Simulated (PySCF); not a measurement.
# CH3O (SMILES [CH2]O) at ROCCSD(T)/STO-3G

Aim: the vertical doublet–quartet gap of CH3O at ROCCSD(T)/STO-3G, from 2 runs. Input form: a Python script.

Program for the calculation: PySCF 2.14.0.

8 further runs of the same task are left out: 8 set aside as unsound or not needed.

### 1 The structure to begin with

CH3O: 5 atoms, total charge 0, spin state doublet. SMILES: `[CH2]O`. The coordinates come from a PBE0-D4/def2-TZVP relaxation. This is one conformer, not always the lowest.

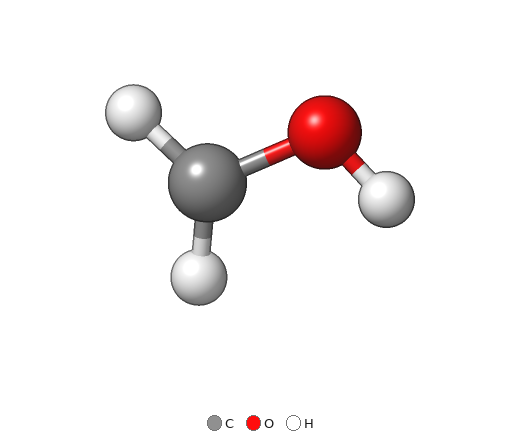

Viewed from a chosen angle; carbon grey, oxygen red, hydrogen white.

### 2 A single-point energy at ROCCSD(T)/STO-3G

File run.py:

```python
from pyscf import gto, cc

molecule = gto.M(
    atom='''
C     -0.618318    -0.592618     0.038172
O      0.509092     1.702076     0.227145
H     -2.598751    -0.503612    -0.446353
H      0.518352    -2.229121    -0.434637
H      2.283734     1.484002     0.537438
''',
    max_memory=1860,
    verbose=3,
    unit='bohr',
    spin=1,
    basis='sto-3g',
    charge=0,
)

calc0 = molecule.ROHF()
calc0.conv_tol = 1e-10
calc0.kernel()
if not calc0.converged:
    calc0 = calc0.newton().run(calc0.mo_coeff, calc0.mo_occ)

mycc = cc.CCSD(calc0, frozen=2)
mycc.kernel()
e_t = mycc.ccsd_t()
etot = mycc.e_tot + e_t
print(f'total energy: {etot:.8f} hartree')
```

Started as:

```sh
OMP_NUM_THREADS=1 python run.py
```

Output:

```text
converged SCF energy = -112.909767471177

WARN: RCCSD method does not support ROHF method. ROHF object is converted to UHF object and UCCSD method is called.

E(UCCSD) = -113.0140628287135  E_corr = -0.1042953575369399
UCCSD(T) correction = -0.00115522517331106
total energy: -113.01521805 hartree
```

It took 0.84 s on 1 thread of Arm Neoverse V1, shared host; peak memory 0.12 GiB.

### 3 The quartet

File input.py:

```python
from pyscf import gto, cc

mol = gto.M(
    atom=[
    ('C', (-0.327200, -0.313600, 0.020200)),
    ('O', (0.269400, 0.900700, 0.120200)),
    ('H', (-1.375200, -0.266500, -0.236200)),
    ('H', (0.274300, -1.179600, -0.230000)),
    ('H', (1.208500, 0.785300, 0.284400)),
],
    spin=3,
    basis='sto-3g',
    max_memory=1860,
    verbose=4,
)

mf = mol.ROHF()
mf.conv_tol = 1e-10
mf.kernel()
if not mf.converged:
    mf = mf.newton().run(mf.mo_coeff, mf.mo_occ)

mycc = cc.CCSD(mf, frozen=2)
mycc.kernel()
e_t = mycc.ccsd_t()
e_tot = mycc.e_tot + e_t
print('E(%s) = %.9f' % ('CCSD(T)', e_tot))
```

Started as:

```sh
OMP_NUM_THREADS=1 python input.py
```

Output:

```text
PySCF version 2.14.0

[... 75 lines left out ...]
converged SCF energy = -112.48407111236
[... 1 line left out ...]
WARN: RCCSD method does not support ROHF method. ROHF object is converted to UHF object and UCCSD method is called.
[... 12 lines left out ...]
Init t2, MP2 energy = -0.0510586662974352
[... 22 lines left out ...]
UCCSD converged
[... 2 lines left out ...]
E(CCSD(T)) = -112.566276682
```

Run time: 0.95 s. Hardware: 1 thread of Arm Neoverse V1, shared host; peak memory 0.12 GiB.

### 4 Outcome

At ROCCSD(T)/STO-3G, 2 core orbitals frozen:

```
                                            quantity          value
                               doublet: total energy  -113.01522 Eh
       doublet: dipole moment (Hartree–Fock density)         1.41 D
doublet: correlation energy (2 core orbitals frozen)     -105.5 mEh
                             doublet: (T) correction      -1.16 mEh
          doublet: ⟨S²⟩ of the reference determinant          0.750
                              doublet: T1 diagnostic          0.018
                               quartet: total energy  -112.56628 Eh
       quartet: dipole moment (Hartree–Fock density)         0.93 D
quartet: correlation energy (2 core orbitals frozen)      -82.2 mEh
                             quartet: (T) correction      -0.60 mEh
          quartet: ⟨S²⟩ of the reference determinant          3.750
                              quartet: T1 diagnostic          0.024
    vertical energy of the quartet above the doublet      12.216 eV
```

What this shows: At this shape the quartet lies 12.22 eV (282 kcal/mol) above the doublet. In a minimal basis such a difference can be off by several eV, whatever the method. The triples (doublet) make up 1.1 % of the correlation energy. The triples (quartet) make up 0.7 % of the correlation energy.
